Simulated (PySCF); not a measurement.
# Run report: C₂H₈OSi₂, geometry relaxation (part 1 of 2)

- system: C₂H₈OSi₂, multiplicity 3, SMILES CO[Si]C[SiH3]
- method: PBE0-D3(BJ)/def2-SVP geometry optimisation, gas phase (PySCF 2.14.0)

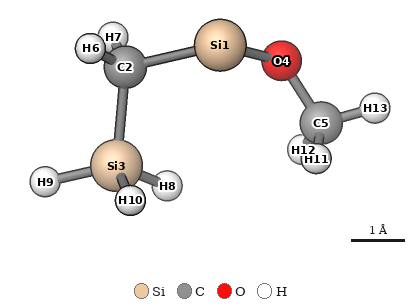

Fig. 1: The starting structure (ball-and-stick view, seen at a tilt; atoms are numbered from 1 in the order of the input).

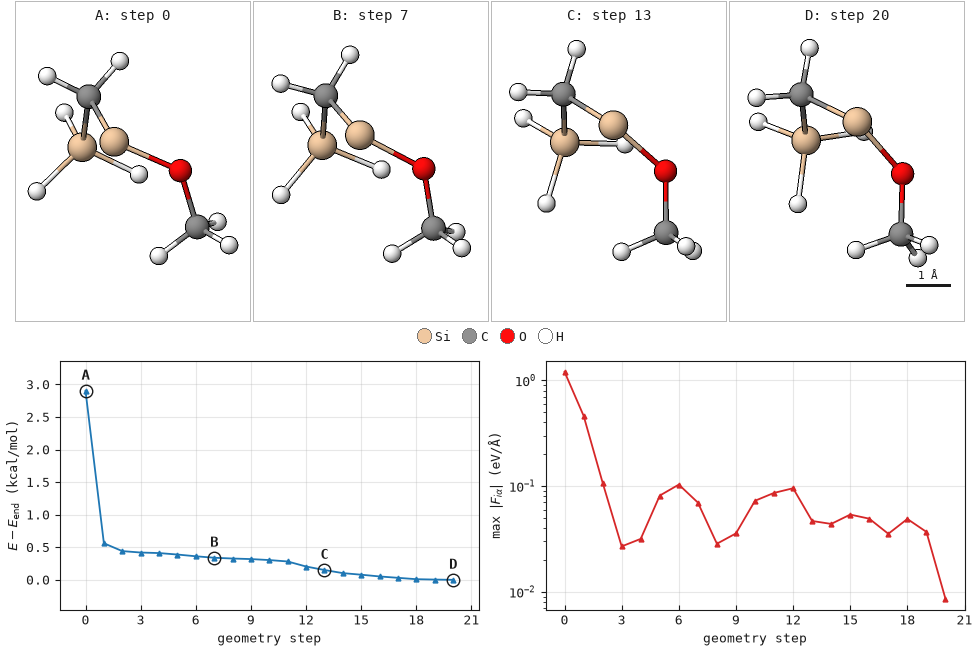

Fig. 2: Frames of the relaxation (ball-and-stick view, seen at a tilt) above the curves, on which the letters mark them (steps are counted from 0).

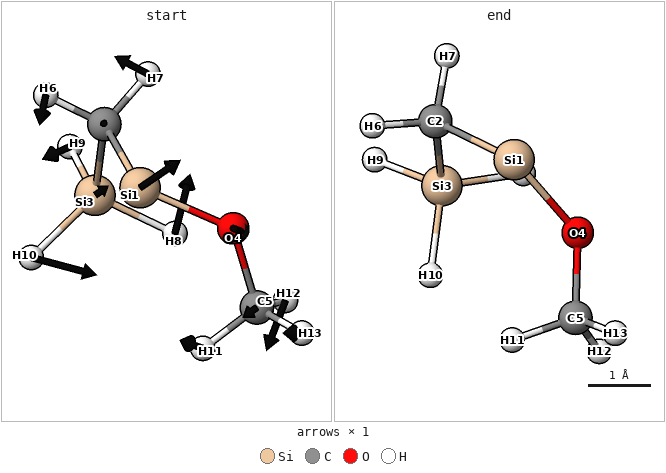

Fig. 3: Before (left) and after (right) the relaxation, at one scale (ball-and-stick view, seen at a tilt). The black arrows give the displacements, at true length. The largest move after the best rigid fit is that of H10, 1.11 Å. By element the largest moves are H 1.11 Å, Si 0.83 Å, O 0.74 Å, C 0.29 Å. Among the contacts that change: Si1–C2 1.946 → 1.903 Å, Si3–H8 1.451 → 1.491 Å, Si1–O4 1.646 → 1.679 Å, Si3–H9 1.473 → 1.497 Å. Among the angles that change: C2–Si3–H10 107.2° → 110.6°, O4–C5–H13 107.8° → 111.0°, H11–C5–H13 111.3° → 108.4°. The energy falls by 2.90 kcal/mol in 20 geometry steps. Largest force component: 1.2 eV/Å at the start, 0.0086 eV/Å at the end. (Atoms are counted from 1 in the order of the input.)

The input and output of the run follow.

Input
```
{"job": {"xc": "PBE0", "basis": "def2-SVP", "d3": "d3bj", "grid": 2, "kind": "geom", "shake": 0.01}, "charge": 0, "multiplicity": 3}
Si     1.671992     0.236047     0.272955
C      0.302838     1.038547     1.399379
Si    -1.300912    -0.001515     1.310208
O      1.342049     0.218652    -1.339833
C      0.681452    -0.787155    -2.105825
H      0.703482     1.090244     2.408594
H      0.136108     2.066122     1.081142
H     -1.724846    -0.060310    -0.076586
H     -2.345421     0.626106     2.137951
H     -0.981064    -1.341900     1.833725
H      0.608128    -1.727793    -1.541225
H     -0.318273    -0.452160    -2.354822
H      1.234678    -0.922258    -3.018260
```

The first line tells a small driver script what to run in PySCF; the rest is the geometry in Å.

Launched with:
```bash
OMP_NUM_THREADS=1 python <driver script> task.json out
```

Log
```
step   0  E = -734.43970099  max force = 0.023451
step   1  E = -734.44343297  max force = 0.009016
step   2  E = -734.44362464  max force = 0.002095
step   3  E = -734.44365945  max force = 0.000522
step   4  E = -734.44367273  max force = 0.000616
step   5  E = -734.44370858  max force = 0.001584
step   6  E = -734.44375118  max force = 0.002011
step   7  E = -734.44378725  max force = 0.001358
step   8  E = -734.44380621  max force = 0.000554
step   9  E = -734.44381978  max force = 0.000695
step  10  E = -734.44384399  max force = 0.001414
step  11  E = -734.44387836  max force = 0.001679
step  12  E = -734.44400166  max force = 0.001857
step  13  E = -734.44408719  max force = 0.000911
step  14  E = -734.44416342  max force = 0.000854
step  15  E = -734.44420208  max force = 0.001046
step  16  E = -734.44424476  max force = 0.000957
step  17  E = -734.44427838  max force = 0.000688
step  18  E = -734.44431187  max force = 0.000952
step  19  E = -734.44432122  max force = 0.000717
step  20  E = -734.44432764  max force = 0.000167
optimisation converged
```

Trajectory as extended XYZ (Å, eV, eV/Å), 21 frames, from step=0 to step=20
```
13
Properties=species:S:1:pos:R:3:forces:R:3 step=0 energy=-19985.12221
Si    1.6720    0.2361    0.2730   -0.2728   0.2557   0.8786
C     0.3028    1.0386    1.3994   -0.0659  -0.7922  -0.6121
Si   -1.3009   -0.0015    1.3102    1.1751   0.5662   0.5927
O     1.3420    0.2187   -1.3398   -0.4243  -0.3155  -0.9099
C     0.6815   -0.7872   -2.1058    0.4945   0.5855   1.2059
H     0.7035    1.0902    2.4086    0.1452  -0.1311   0.5261
H     0.1361    2.0661    1.0811   -0.0549   0.4629  -0.2689
H    -1.7248   -0.0603   -0.0766   -0.3363  -0.1211  -0.7610
H    -2.3454    0.6261    2.1380   -0.4291   0.1396   0.2040
H    -0.9811   -1.3419    1.8337   -0.0632  -0.3846   0.0678
H     0.6081   -1.7278   -1.5412    0.0201  -0.1745  -0.0594
H    -0.3183   -0.4522   -2.3548   -0.6184   0.2071  -0.1278
H     1.2347   -0.9223   -3.0183    0.4299  -0.2982  -0.7361
13
Properties=species:S:1:pos:R:3:forces:R:3 step=1 energy=-19985.22376
Si    1.6674    0.2729    0.2146   -0.0016  -0.0139  -0.1653
C     0.3390    0.9891    1.3781   -0.0163   0.0921   0.0333
Si   -1.2446   -0.0379    1.3309   -0.0368  -0.0165  -0.0238
O     1.3039    0.2735   -1.4222    0.2003   0.2978   0.4636
C     0.7118   -0.7464   -2.1604   -0.2401  -0.2915  -0.3298
H     0.7581    1.0004    2.4004   -0.0108  -0.0422  -0.0744
H     0.1551    2.0410    1.0899   -0.0164  -0.0776   0.0206
H    -1.7324   -0.1528   -0.0772    0.0022   0.0128  -0.0109
H    -2.3394    0.5885    2.1451    0.0521  -0.0058  -0.0048
H    -0.9810   -1.4172    1.8451    0.0194   0.0484   0.0195
H     0.6463   -1.7005   -1.6047    0.0109   0.0358   0.0041
H    -0.3137   -0.4511   -2.4507    0.0484  -0.0413   0.0108
H     1.2856   -0.9232   -3.0871   -0.0111   0.0019   0.0569
13
Properties=species:S:1:pos:R:3:forces:R:3 step=2 energy=-19985.22898
Si    1.6626    0.2750    0.2144    0.0082  -0.0062  -0.0711
C     0.3367    0.9883    1.3810    0.0038   0.0382  -0.0088
Si   -1.2483   -0.0312    1.3291   -0.0154  -0.0131  -0.0274
O     1.2902    0.2810   -1.4155   -0.0071   0.0368   0.0963
C     0.7126   -0.7525   -2.1665   -0.0403  -0.1077  -0.0867
H     0.7580    0.9861    2.4000    0.0002  -0.0247  -0.0023
H     0.1525    2.0404    1.1025   -0.0044  -0.0047   0.0055
H    -1.7420   -0.1344   -0.0784    0.0007   0.0035   0.0028
H    -2.3302    0.5967    2.1549    0.0045   0.0026   0.0057
H    -0.9802   -1.4085    1.8403    0.0031   0.0029   0.0143
H     0.6705   -1.7082   -1.6132    0.0077   0.0223   0.0161
H    -0.3185   -0.4829   -2.4558    0.0268   0.0299   0.0270
H     1.2919   -0.9134   -3.0909    0.0124   0.0202   0.0286
13
Properties=species:S:1:pos:R:3:forces:R:3 step=3 energy=-19985.22993
Si    1.6600    0.2793    0.2091    0.0178   0.0081   0.0004
C     0.3365    0.9884    1.3808    0.0026   0.0066  -0.0177
Si   -1.2508   -0.0275    1.3256    0.0021  -0.0015  -0.0094
O     1.2775    0.2847   -1.4154   -0.0269  -0.0087  -0.0008
C     0.7136   -0.7586   -2.1677    0.0117  -0.0081  -0.0008
H     0.7595    0.9743    2.3987   -0.0009  -0.0122   0.0118
H     0.1529    2.0425    1.1114    0.0016   0.0103   0.0057
H    -1.7497   -0.1215   -0.0805   -0.0002  -0.0018   0.0032
H    -2.3258    0.5999    2.1604   -0.0060   0.0016   0.0021
H    -0.9820   -1.4061    1.8329   -0.0028  -0.0039   0.0047
H     0.6876   -1.7125   -1.6114   -0.0024   0.0025   0.0028
H    -0.3203   -0.4988   -2.4516    0.0003   0.0077  -0.0027
H     1.2969   -0.9074   -3.0906    0.0028  -0.0005   0.0007
13
Properties=species:S:1:pos:R:3:forces:R:3 step=4 energy=-19985.23029
Si    1.6600    0.2872    0.2053    0.0158   0.0106   0.0176
C     0.3373    0.9898    1.3820    0.0006  -0.0027  -0.0121
Si   -1.2508   -0.0254    1.3217    0.0050   0.0043   0.0011
O     1.2685    0.2879   -1.4164   -0.0317  -0.0230  -0.0272
C     0.7133   -0.7625   -2.1667    0.0247   0.0272   0.0248
H     0.7604    0.9658    2.3999   -0.0025  -0.0059   0.0054
H     0.1540    2.0462    1.1213    0.0025   0.0054   0.0087
H    -1.7516   -0.1120   -0.0840   -0.0005  -0.0033   0.0006
H    -2.3244    0.5982    2.1614   -0.0030   0.0005  -0.0022
H    -0.9824   -1.4065    1.8232   -0.0021  -0.0013  -0.0004
H     0.6933   -1.7139   -1.6062   -0.0055  -0.0041  -0.0011
H    -0.3215   -0.5090   -2.4522   -0.0041  -0.0005  -0.0091
H     1.2999   -0.9093   -3.0876    0.0008  -0.0072  -0.0061
13
Properties=species:S:1:pos:R:3:forces:R:3 step=5 energy=-19985.23126
Si    1.6607    0.3186    0.1929    0.0105   0.0130   0.0400
C     0.3402    0.9951    1.3871   -0.0009  -0.0199   0.0032
Si   -1.2485   -0.0193    1.3064    0.0024   0.0121   0.0194
O     1.2393    0.2988   -1.4202   -0.0336  -0.0395  -0.0628
C     0.7110   -0.7741   -2.1601    0.0389   0.0814   0.0586
H     0.7628    0.9381    2.4045   -0.0033   0.0083  -0.0082
H     0.1563    2.0589    1.1583    0.0021  -0.0045   0.0119
H    -1.7533   -0.0800   -0.0988   -0.0004  -0.0048  -0.0041
H    -2.3203    0.5882    2.1608    0.0039  -0.0002  -0.0095
H    -0.9799   -1.4091    1.7845    0.0008   0.0026  -0.0100
H     0.7025   -1.7156   -1.5833   -0.0099  -0.0152  -0.0070
H    -0.3246   -0.5399   -2.4579   -0.0089  -0.0147  -0.0171
H     1.3097   -0.9233   -3.0724   -0.0017  -0.0186  -0.0144
13
Properties=species:S:1:pos:R:3:forces:R:3 step=6 energy=-19985.23242
Si    1.6603    0.3730    0.1726    0.0044   0.0098   0.0459
C     0.3439    1.0029    1.3961   -0.0004  -0.0347   0.0184
Si   -1.2441   -0.0103    1.2817   -0.0041   0.0145   0.0297
O     1.1940    0.3158   -1.4272   -0.0279  -0.0387  -0.0768
C     0.7078   -0.7903   -2.1471    0.0370   0.1034   0.0687
H     0.7676    0.8952    2.4093   -0.0020   0.0218  -0.0153
H     0.1571    2.0762    1.2201   -0.0003  -0.0105   0.0085
H    -1.7549   -0.0278   -0.1220    0.0006  -0.0036  -0.0068
H    -2.3136    0.5681    2.1591    0.0095   0.0003  -0.0119
H    -0.9729   -1.4141    1.7164    0.0040   0.0044  -0.0169
H     0.7082   -1.7145   -1.5431   -0.0103  -0.0206  -0.0090
H    -0.3258   -0.5862   -2.4718   -0.0091  -0.0220  -0.0186
H     1.3284   -0.9514   -3.0427   -0.0013  -0.0241  -0.0158
13
Properties=species:S:1:pos:R:3:forces:R:3 step=7 energy=-19985.23340
Si    1.6543    0.4455    0.1441    0.0020   0.0025   0.0332
C     0.3471    1.0108    1.4076    0.0025  -0.0387   0.0277
Si   -1.2398    0.0010    1.2535   -0.0099   0.0106   0.0246
O     1.1368    0.3362   -1.4382   -0.0201  -0.0176  -0.0558
C     0.7064   -0.8087   -2.1300    0.0189   0.0699   0.0461
H     0.7769    0.8425    2.4101   -0.0010   0.0282  -0.0135
H     0.1540    2.0918    1.3002   -0.0022  -0.0103  -0.0034
H    -1.7613    0.0426   -0.1456    0.0018   0.0011  -0.0059
H    -2.3035    0.5389    2.1624    0.0116  -0.0001  -0.0070
H    -0.9629   -1.4201    1.6241    0.0052   0.0041  -0.0177
H     0.7091   -1.7098   -1.4913   -0.0062  -0.0146  -0.0069
H    -0.3205   -0.6444   -2.4963   -0.0033  -0.0168  -0.0122
H     1.3592   -0.9896   -2.9989    0.0006  -0.0183  -0.0091
13
Properties=species:S:1:pos:R:3:forces:R:3 step=8 energy=-19985.23392
Si    1.6423    0.5114    0.1152    0.0080  -0.0043   0.0092
C     0.3492    1.0158    1.4177    0.0053  -0.0285   0.0256
Si   -1.2380    0.0122    1.2327   -0.0105   0.0035   0.0056
O     1.0823    0.3524   -1.4500   -0.0137   0.0137  -0.0070
C     0.7074   -0.8253   -2.1154    0.0021   0.0033   0.0060
H     0.7898    0.7986    2.4058   -0.0021   0.0224  -0.0043
H     0.1491    2.0997    1.3702   -0.0019  -0.0031  -0.0176
H    -1.7736    0.1135   -0.1579    0.0011   0.0063  -0.0015
H    -2.2908    0.5105    2.1748    0.0077  -0.0030   0.0024
H    -0.9550   -1.4236    1.5354    0.0031   0.0007  -0.0123
H     0.7097   -1.7055   -1.4476   -0.0020  -0.0018  -0.0023
H    -0.3096   -0.7014   -2.5230    0.0018  -0.0033  -0.0033
H     1.3931   -1.0219   -2.9560    0.0010  -0.0058  -0.0005
```

Timing: the PBE0-D3(BJ)/def2-SVP geometry optimisation behind this (13 atoms in its input) took 4.9 min (wall time) on one thread of Arm Neoverse V1, with a peak memory of 0.65 GiB. The host was shared with other jobs.
